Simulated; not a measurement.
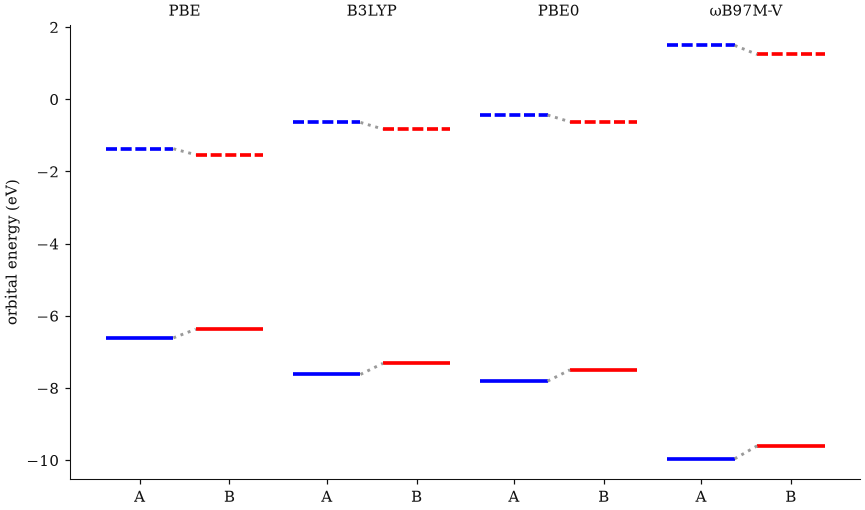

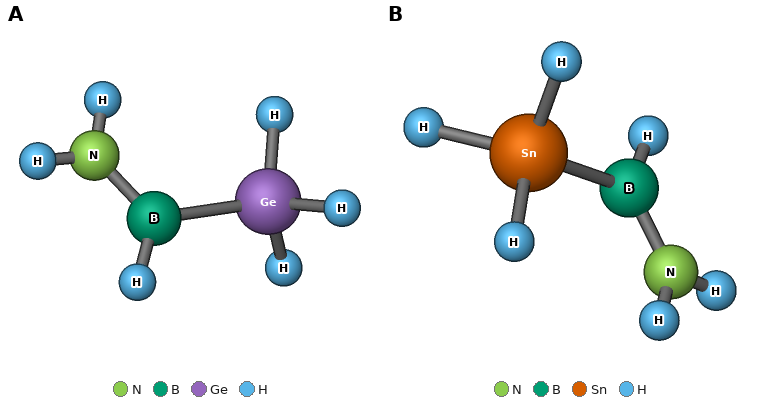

One change: A, BGeNH₆ (SMILES N[BH][GeH3]), becomes B, BSnNH₆ (SMILES N[BH][SnH3]). GeH₃ on B is replaced by SnH₃. HOMO (solid) and LUMO (dashed) computed in def2-TZVPP at PBE0-D4/def2-TZVP geometries, both minima by their frequencies, gas phase. Empty levels above zero depend strongly on the basis.

What does the change do to HOMO and LUMO?

Answer. PBE: the HOMO rises by 0.24 eV, the LUMO falls by 0.17 eV, and the separation goes from 5.24 to 4.83 eV. B3LYP: the HOMO rises by 0.31 eV, the LUMO falls by 0.18 eV, and the separation goes from 6.98 to 6.49 eV. PBE0: the HOMO rises by 0.31 eV, the LUMO falls by 0.19 eV, and the separation goes from 7.37 to 6.87 eV. ωB97M-V: the HOMO rises by 0.36 eV, the LUMO falls by 0.25 eV, and the separation goes from 11.45 to 10.84 eV.

Do the functionals agree on the effect?

Answer. They agree on the direction for both levels; the HOMO shift lies between 0.24 and 0.36 eV and the LUMO shift between −0.25 and −0.17 eV, while the separations themselves differ by up to 6.2 eV between functionals.

Note: core potentials past krypton; spin-orbit coupling is left out, and with Sn it can shift these values.
